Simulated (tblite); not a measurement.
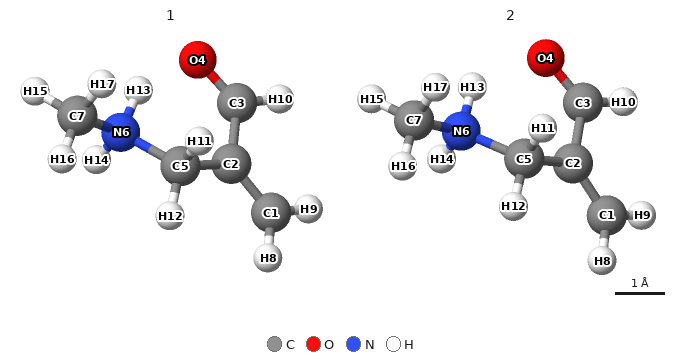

Two geometries of C5H10NO (charge +1), drawn at one scale. One is the start of a relaxation, the other its converged end. A ball-and-stick model, seen at a tilt.

Computed with tblite, GFN2-xTB geometry optimisation, gas phase. 

Question: Which geometry has the lower energy?

Answer: Structure 1 is the relaxed one. Over 58 geometry steps the energy falls by 11.2 kJ/mol. The atom that moves furthest after the best rigid fit is H11 (0.28 Å). By element the largest moves are H 0.28 Å, O 0.19 Å, C 0.18 Å, N 0.04 Å. Some distances before and after: N6–H13 1.052 → 1.073 Å, C3–H10 1.112 → 1.096 Å, C1–H9 1.091 → 1.077 Å, C2–C3 1.482 → 1.470 Å. Among the angles between lasting bonds that change: N6–C5–H12 106.1° → 110.6°, C2–C3–O4 119.9° → 123.5°, C1–C2–C5 125.8° → 122.8°. Cost: 0.94 s on 1 thread of AMD EPYC (shared host).
